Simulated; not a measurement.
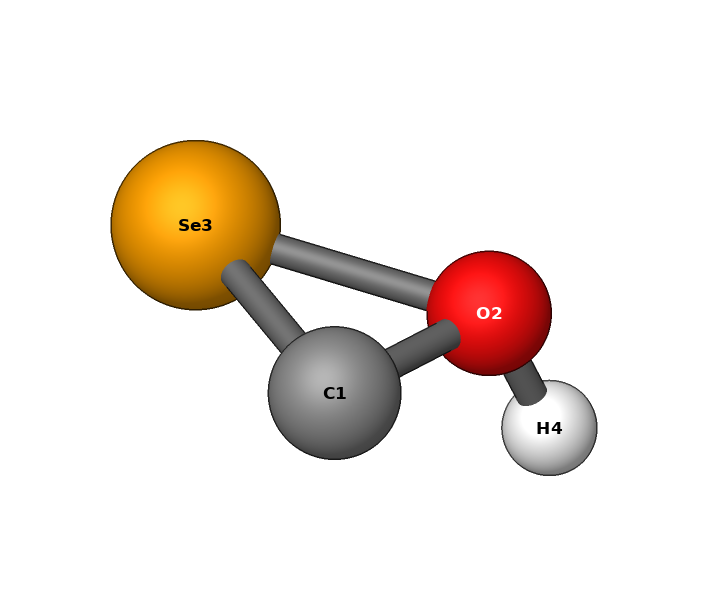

The questions are on Mulliken charges. State: charge +1, singlet. The computed structure is the end point of a PBE0-D4/def2-TZVP optimisation. No frequency run is at hand to confirm it as a minimum. Properties computed with RKS PBE0-D4/def2-TZVP.

List the Mulliken charges.

| atom | value (e) |
| --- | --- |
| C1 | 0.08 |
| O2 | −0.12 |
| Se3 | 0.61 |
| H4 | 0.43 |

Mulliken values depend strongly on the basis set and can even reverse the polarity of a bond.

Time and hardware: the PBE0-D4/def2-TZVP run behind this (4 atoms in its input) took 30 s (wall time) on 2 threads of Intel Xeon Platinum 8488C. The host was shared, and the program was a development build.
